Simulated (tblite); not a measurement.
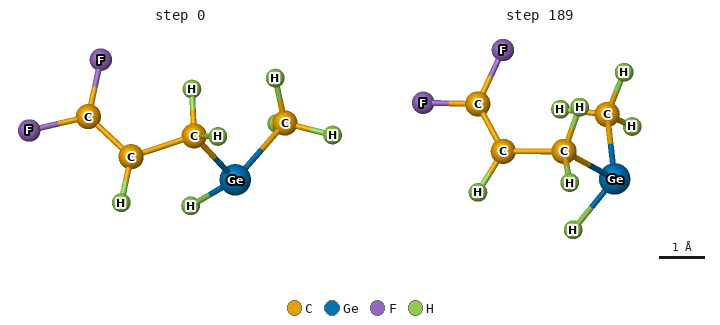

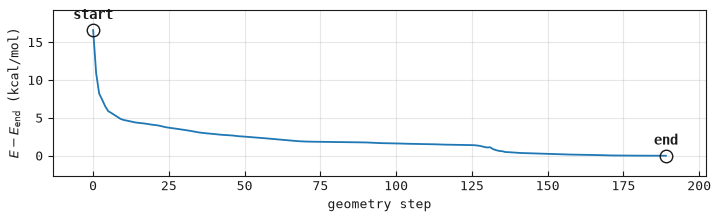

First and last geometry of a relaxation of C4H7F2Ge (multiplicity 2), with the history of the run. A ball-and-stick model, seen at a tilt.

Theory: tblite 0.8.0, GFN2-xTB geometry optimisation, gas phase. 

Read the history and describe the run.

Answer. It converged. An H atom moves most after the best rigid fit: 2.08 Å. By element the largest moves are H 2.08 Å, F 1.59 Å, C 0.89 Å, Ge 0.54 Å. Near-neighbour distances that change, for instance: C–Ge 1.910 → 2.083 Å, C–Ge 1.958 → 2.020 Å, C–C 1.506 → 1.457 Å, C–H 1.131 → 1.086 Å. Among the angles between lasting bonds that change: Ge–C–C 114.1° → 102.9°, C–Ge–H 110.8° → 100.8°, C–C–C 116.3° → 123.6°. Among other motions, groups turn about C–Ge by about 75°, C–Ge by about 60°, C–C by about 30°. The energy falls by 16.6 kcal/mol in 189 geometry steps. Cost: 0.92 s on 1 thread of Arm Neoverse V2, with other jobs on the host.
